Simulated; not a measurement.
# Scatterers in a linear Hf chain, part 4 of 7

Aim: how strongly do single defects scatter electrons in this chain?

DFT PBE, plane waves, PAW; relaxation of a chain's period (the session's first sound run).

So far, conductance of the junction (G₀): step 5 (transmission between the leads, 12 atoms, defect one Hf …) 2.69.

### Step 7. Relaxing the junction, 16 atoms, defect CCCC set into the chain

This step: DFT PBE, plane waves, PAW; relaxation of a junction in a chain, ends held.

System of this step: linear Hf chain, CCCC set into the chain. The cell holds 16 atoms: 12 Hf and 4 C. Cell: a = 7.500 Å, b = 7.500 Å, c = 36.527 Å, α = 90.0°, β = 90.0°, γ = 90.0°. Regions: held atoms, 7 atoms (7 Hf); free atoms, 9 atoms (5 Hf and 4 C). Vacuum lies along a and b. The structure's axis is c.

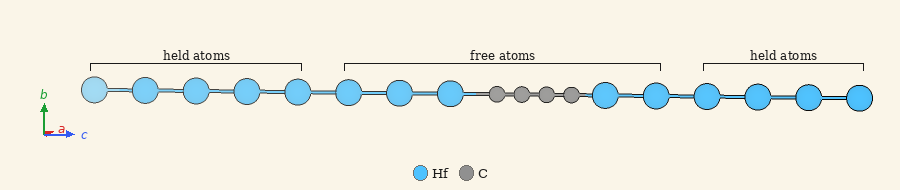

The cell of this step (hafnium blue, carbon grey). Some periodic images of atoms are drawn too.

9 atoms at the defect are free to relax, while 7 stay where the perfect chain has them, so that the ends still repeat as a lead.

input.yaml reads:

```yaml
crystal:
  lattice:
    - [7.5, 0.0, 0.0]
    - [0.0, 7.5, 0.0]
    - [0.0, 0.0, 36.5269102285]
  atoms:
    - { symbol: Hf, position: [0.5, 0.5, 0.0], spin: 0.06 }
    - { symbol: Hf, position: [0.5, 0.5, 0.071187037], spin: 0.06 }
    - { symbol: Hf, position: [0.5, 0.5, 0.142374074], spin: 0.06 }
    - { symbol: Hf, position: [0.5, 0.5, 0.213561112], spin: 0.06 }
    - { symbol: Hf, position: [0.5, 0.5, 0.284748149], spin: 0.06 }
    - { symbol: Hf, position: [0.5, 0.5, 0.355935186], spin: 0.06 }
    - { symbol: Hf, position: [0.5, 0.5, 0.427122223], spin: 0.06 }
    - { symbol: Hf, position: [0.5, 0.5, 0.644064814], spin: 0.06 }
    - { symbol: Hf, position: [0.5, 0.5, 0.715251851], spin: 0.06 }
    - { symbol: Hf, position: [0.5, 0.5, 0.786438888], spin: 0.06 }
    - { symbol: Hf, position: [0.5, 0.5, 0.857625926], spin: 0.06 }
    - { symbol: Hf, position: [0.5, 0.5, 0.928812963], spin: 0.06 }
    - { symbol: C, position: [0.5, 0.5, 0.492402861] }
    - { symbol: C, position: [0.5, 0.5, 0.527171748] }
    - { symbol: C, position: [0.5, 0.5, 0.561940635] }
    - { symbol: C, position: [0.5, 0.5, 0.596709521] }
magnetization:
  spin_polarized: true
kpoints:
  mp_grid: { grid: [1, 1, 2] }
scf:
  occupations: { method: fermi_dirac, width: 0.05 }
hamiltonian:
  xc: pbe
relax:
  constraints: [{ sites: [0, 1, 2, 3, 9, 10, 11] }]
  f_tol: 0.03
  max_steps: 40
```

On the command line:

```sh
dft run input.yaml --threads 4 --pin off --max-ram 8192MiB --backend cpu --events-out ev --progress --plain --runs-dir out
```

Numbers of over 12 decimals in the logs are rounded to 6 here.

The program printed:

```text
[...]
Crystal: 16 atoms, lattice volume = 2054.639 Å³
Basis set: ecut = 420 eV, 40147 PW (Γ), exchange–correlation on 108×108×500 points (8 copies of the dense FFT grid, shifted against one another)
Bands: 198, of which v1, the nominal top of the filled ones, is band 164 counted from 1 (163 counted from 0)
Symmetry: 8 space group operations
[...]
k-points: 2
[...]
Starting moments: Σ|m| = 0.72 μB on 12 of 16 sites
[...]
SCF iter   1: F=—  HF=-189618.101362 eV  |F-HF|=—  |Δ(HF+E_count)|=         —  Δρ=2.23e-2 (↑2.23e-2 ↓2.23e-2)  dr2=1.40e2  dr2_m=2.75e-3  M=0.203 μB ∫|m|=0.212 μB  β_m=0.30  ethr=3.10e-3  ⟨swp⟩=6.0  Hψ=3296  notcnv=0
[...]
spin=Collinear: Resta preconditioning applied to the charge; magnetization (m = ρ↑ − ρ↓) channel mixes plain (no charge-response kernel on spin).
SCF iter   2: F=—  HF=-189694.190181 eV  |F-HF|=—  |Δ(HF+E_count)|=    7.61e1  Δρ=3.49e-2 (↑3.48e-2 ↓3.49e-2)  dr2=4.64e3  dr2_m=1.71e-3  M=0.376 μB ∫|m|=0.388 μB  β_m=0.08  ethr=3.10e-3  ⟨swp⟩=10.0  Hψ=3426  notcnv=0  defer=24  recentre
[...]
SCF iter  26: F=-189604.228227 eV  HF=-189604.228227 eV  |F-HF|=2.27e-8  |Δ(HF+E_count)|=   2.57e-7  Δρ=1.90e-6 (↑1.72e-6 ↓1.90e-6)  dr2=1.22e-7  dr2_m=5.52e-8  M=2.844 μB ∫|m|=3.275 μB  ethr=1.75e-10  ⟨swp⟩=3.0  Hψ=1858  notcnv=0
SCF 1 converged in 26 iterations: F = -189604.228227 eV  dr2 = 1.22e-7
[...]
relax step   1: F+E_penalty+E_count = -189604.22822694 eV  Δ(F+E_penalty+E_count) = +0.000e0 eV  max|allowed force component| = 1.026e1 eV/Å  Δτ_max = 0.0000 Å  (26 SCF iters, dr2 threshold 2.25e-5 eV, accepted)
[...]
SCF iter  15: F=-189605.858921 eV  HF=-189605.858921 eV  |F-HF|=6.05e-7  |Δ(HF+E_count)|=   1.07e-5  Δρ=4.58e-6 (↑4.08e-6 ↓4.58e-6)  dr2=1.47e-6  dr2_m=2.52e-7  M=2.185 μB ∫|m|=2.477 μB  ethr=1.29e-9  ⟨swp⟩=2.0  Hψ=2529  notcnv=0
SCF 2 converged in 15 iterations: F = -189605.858921 eV  dr2 = 1.47e-6
[...]
relax step   2: F+E_penalty+E_count = -189605.85892083 eV  Δ(F+E_penalty+E_count) = -1.631e0 eV  max|allowed force component| = 3.667e0 eV/Å  Δτ_max = 0.1944 Å  (15 SCF iters, dr2 threshold 1.00e-4 eV, accepted)
[...]
SCF iter  13: F=-189606.238917 eV  HF=-189606.238935 eV  |F-HF|=1.84e-5  |Δ(HF+E_count)|=   8.78e-6  Δρ=7.94e-6 (↑7.94e-6 ↓5.24e-6)  dr2=1.96e-5  dr2_m=4.04e-7  M=3.307 μB ∫|m|=4.216 μB  ethr=1.11e-8  ⟨swp⟩=2.5  Hψ=2517  notcnv=0
SCF 3 converged in 13 iterations: F = -189606.238917 eV  dr2 = 1.96e-5
relax step   3: F+E_penalty+E_count = -189606.23891704 eV  Δ(F+E_penalty+E_count) = -3.800e-1 eV  max|allowed force component| = 1.690e0 eV/Å  Δτ_max = 0.1943 Å  (13 SCF iters, dr2 threshold 1.00e-4 eV, accepted)
[...]
relax step   4: F+E_penalty+E_count = -189606.30309877 eV  Δ(F+E_penalty+E_count) = -6.418e-2 eV  max|allowed force component| = 1.566e0 eV/Å  Δτ_max = 0.0444 Å  (10 SCF iters, dr2 threshold 1.00e-4 eV, accepted)
[...]
relax step   5: F+E_penalty+E_count = -189606.04256227 eV  Δ(F+E_penalty+E_count) = +2.605e-1 eV  max|allowed force component| = 2.747e0 eV/Å  Δτ_max = 0.1950 Å  (11 SCF iters, dr2 threshold 1.00e-4 eV, rejected (line search))
[...]
relax step   6: F+E_penalty+E_count = -189606.37084003 eV  Δ(F+E_penalty+E_count) = -6.774e-2 eV  max|allowed force component| = 3.145e-1 eV/Å  Δτ_max = 0.0969 Å  (32 SCF iters, accepted)
[...]
relax step   7: F+E_penalty+E_count = -189606.37776382 eV  Δ(F+E_penalty+E_count) = -6.924e-3 eV  max|allowed force component| = 5.202e-2 eV/Å  Δτ_max = 0.0246 Å  (17 SCF iters, dr2 threshold 6.18e-6 eV, accepted)
SCF iter   1: F=—  HF=-189606.379351 eV  |F-HF|=—  |Δ(HF+E_count)|=         —  Δρ=9.43e-5 (↑9.43e-5 ↓8.29e-5)  dr2=6.73e-4  dr2_m=5.71e-6  M=3.601 μB ∫|m|=4.616 μB  β_m=0.65  ethr=1.97e-6  ⟨swp⟩=2.0  Hψ=1404  notcnv=0
[...]
SCF iter  18: F=-189606.377949 eV  HF=-189606.377949 eV  |F-HF|=4.25e-9  |Δ(HF+E_count)|=   3.03e-9  Δρ=1.57e-7 (↑1.57e-7 ↓1.20e-7)  dr2=5.34e-9  dr2_m=2.08e-10  M=3.598 μB ∫|m|=4.617 μB  ethr=4.59e-12  ⟨swp⟩=2.0  Hψ=1948  notcnv=0
SCF 8 converged in 18 iterations: F = -189606.377949 eV  dr2 = 5.34e-9
relax step   8: F+E_penalty+E_count = -189606.37794880 eV  Δ(F+E_penalty+E_count) = -1.850e-4 eV  max|allowed force component| = 1.014e-2 eV/Å  Δτ_max = 0.0055 Å  (18 SCF iters, accepted)
an SCF from ferrimagnetic starting moments (0.06, 0.06, -0.30, 0.06, 0.06, 0.06, 0.06, 0.06, 0.06, 0.39, 0.06, 0.06, 0.00, 0.00, 0.00, 0.00 Bohr magnetons, atom by atom) was not made, so that it is not known whether that order lies lower: the deck asks for what bars it, or types moments that do (magnetization.spin_polarized, in the input reference, names some of the keys), or the run goes by scf.lower_state_search: light, the default, which as a rule tries one only behind a close that has lost an order of both signs, or on which an open d or half-filled 4f shell of a PAW file has lost a moment that was set nearer to Hund's than to what is left; [rest of the remark cut]
SCF converged after 18 iterations
Magnetization: 3.5984 μB (165.7992 up, 162.2008 down)
Absolute magnetization: 4.6486 μB (∫|ρ↑−ρ↓|, with the PAW one-centre terms)
[...]
Per-site moments (μB) at R_I (Å): [(0.096914, 1.072600), (0.064894, 1.072600), (0.232290, 1.072600), (0.063968, 1.009191), (0.199415, 1.009191), (0.029332, 0.990367), (0.024379, 0.862791), (0.046480, 0.863322), (0.036864, 1.000334), (0.299293, 1.072600), (0.064546, 1.072600), (0.137708, 1.072600), (0.0020041, 0.516930), (0.0010316, 0.516930), (0.00432989, 0.517078), (-0.00123041, 0.517078)]
Free energy (F): -189606.377949 eV
[...]
Internal energy: -189606.229451 eV  (E = F + TS)
E sigma→0 (E₀):  -189606.303700 eV
Entropy (-TS):   -0.148498 eV (-9.281 meV/atom)
Fermi energy:    -0.158279 eV
[...]
--- Forces (eV/Å), atoms counted from 1 ---
  atom   1  Hf     0.00000000     0.00000000    -0.80184009
  atom   2  Hf    -0.00000000     0.00000000     0.89263632
  atom   3  Hf     0.00000000     0.00000000    -1.27699071
  atom   4  Hf     0.00000000     0.00000000     0.71564967
  atom   5  Hf     0.00000000     0.00000000    -0.01014446
  atom   6  Hf     0.00000000     0.00000000    -0.00386285
  atom   7  Hf    -0.00000000     0.00000000     0.00154001
  atom   8  Hf    -0.00000000     0.00000000    -0.00451848
  atom   9  Hf     0.00000000     0.00000000     0.00011953
  atom  10  Hf    -0.00000000     0.00000000     0.86642813
  atom  11  Hf    -0.00000000     0.00000000    -1.27260064
  atom  12  Hf    -0.00000000     0.00000000     0.89096421
  atom  13  C     -0.00000000     0.00000000     0.00958366
  atom  14  C     -0.00000000     0.00000000    -0.00485925
  atom  15  C     -0.00000000     0.00000000     0.00519287
  atom  16  C     -0.00000000     0.00000000    -0.00725419
  max |Σ_I F_I| component: 4.37e-5 eV/Å
--- Relaxed structure (8 steps of the walk, 7 accepted, 0 SCFs on fresh bases) ---
  F+E_penalty+E_count = -189606.37794880 eV   max|allowed force component| = 1.014e-2 eV/Å
  atoms:
    - { symbol: Hf, position: [0.5, 0.5, 0.0] }
    - { symbol: Hf, position: [0.5, 0.5, 0.071187] }
    - { symbol: Hf, position: [0.5, 0.5, 0.142374] }
    - { symbol: Hf, position: [0.5, 0.5, 0.213561] }
    - { symbol: Hf, position: [0.5, 0.5, 0.280540] }
    - { symbol: Hf, position: [0.5, 0.5, 0.358331] }
    - { symbol: Hf, position: [0.5, 0.5, 0.424060] }
    - { symbol: Hf, position: [0.5, 0.5, 0.643851] }
    - { symbol: Hf, position: [0.5, 0.5, 0.710241] }
    - { symbol: Hf, position: [0.5, 0.5, 0.786439] }
    - { symbol: Hf, position: [0.5, 0.5, 0.857626] }
    - { symbol: Hf, position: [0.5, 0.5, 0.928812963] }
    - { symbol: C, position: [0.5, 0.5, 0.481322] }
    - { symbol: C, position: [0.5, 0.5, 0.515630] }
    - { symbol: C, position: [0.5, 0.5, 0.552235] }
    - { symbol: C, position: [0.5, 0.5, 0.586553] }
```

Run time: 8.4 min. Hardware: 4 threads of Arm Neoverse V2, shared host; peak memory 5.7 GiB.

The steps of the relaxation:

| step | energy less that of the first step (eV) | largest force component (eV/Å) |
| --- | --- | --- |
| 1 | 0.0000 | 10.2565 |
| 2 | -1.6307 | 3.6669 |
| 3 | -2.0107 | 1.6896 |
| 4 | -2.0749 | 1.5662 |
| 5 | -1.8143 | 2.7473 |
| 6 | -2.1426 | 0.3145 |
| 7 | -2.1495 | 0.0520 |
| 8 | -2.1497 | 0.0101 |

Relaxation step 5 was tried and not accepted.

The run keeps the 8 symmetry operations that it works with, so distortions that break them were not tested.

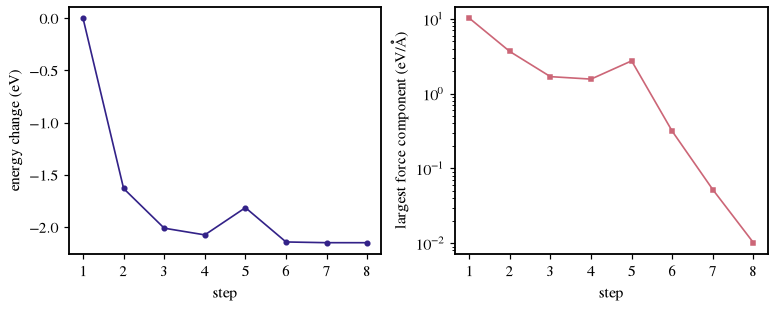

Energy and largest force along the relaxation.

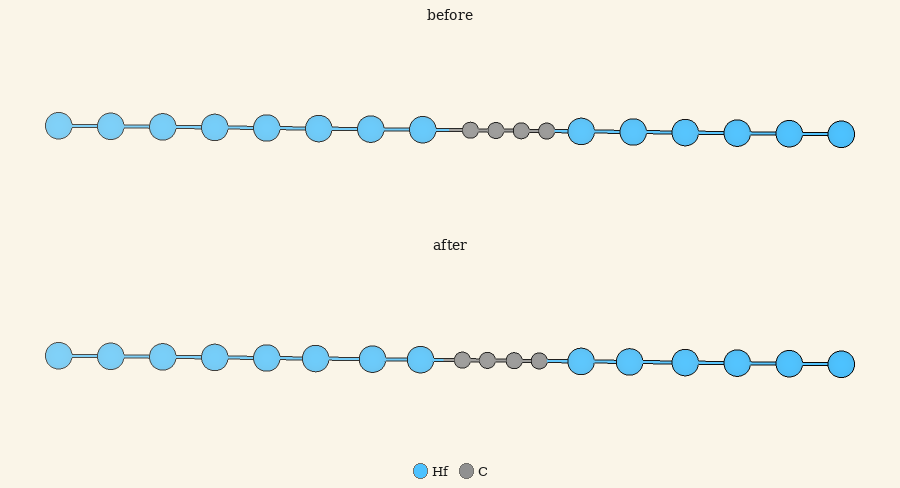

The structure before and after the relaxation, drawn at the same scale.

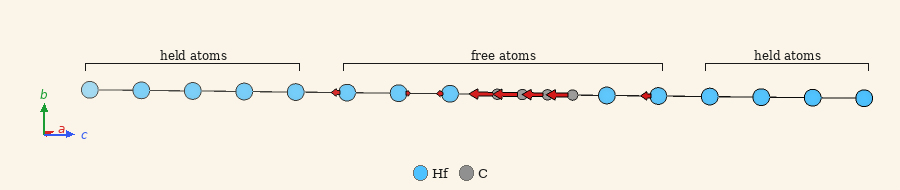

Displacements in the relaxation, exaggerated; the longest in the cell stands for 0.42 Å. Some periodic images of atoms are drawn too.

The atoms that moved most (Å):

| atom | dx | dy | dz | length |
| --- | --- | --- | --- | --- |
| C14 | 0.000 | 0.000 | -0.422 | 0.422 |
| C13 | 0.000 | 0.000 | -0.405 | 0.405 |
| C16 | 0.000 | 0.000 | -0.371 | 0.371 |
| C15 | 0.000 | 0.000 | -0.355 | 0.355 |
| Hf9 | 0.000 | 0.000 | -0.183 | 0.183 |
| Hf5 | 0.000 | 0.000 | -0.154 | 0.154 |
| Hf7 | 0.000 | 0.000 | -0.112 | 0.112 |
| Hf6 | 0.000 | 0.000 | 0.087 | 0.087 |

This step gave:

```yaml
energy_at_zero_smearing: -189606.3037 eV
total_moment: 3.598 μB
absolute_moment: 4.649 μB
```

Site moment by atom:

| atom | site moment (μB) |
| --- | --- |
| Hf1 | 0.097 |
| Hf2 | 0.065 |
| Hf3 | 0.232 |
| Hf4 | 0.064 |
| Hf5 | 0.199 |
| Hf6 | 0.029 |
| Hf7 | 0.024 |
| Hf8 | 0.046 |
| Hf9 | 0.037 |
| Hf10 | 0.299 |
| Hf11 | 0.065 |
| Hf12 | 0.138 |
| C13 | 0.002 |
| C14 | 0.001 |
| C15 | 0.004 |
| C16 | -0.001 |

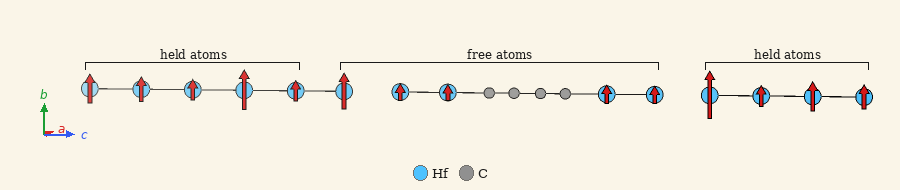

Site moment as arrows, the longest 0.299 μB. Up and down stand for the sign. Arrows give size and sign along the axis of quantisation, drawn up and down the page. Each arrow also spans its atom, so small moments look longer than they are. Some periodic images of atoms are drawn too.

The largest force component on a free atom ends at 0.010 eV/Å, under the limit of 0.03. The first C ends nearest to C at 1.25 Å and Hf at 2.09 Å.

(Continued in part 5 of 7.)

[Logs are printed without paths, hosts, clocks, repeated set-up lines and the standing remarks that a program may print on its own settings, such as how far it seeks lower states.]

[Hosts, paths, dates, database ids (printed as entryN), source tags and the programs' standing remarks are cut or masked in the printed files.]
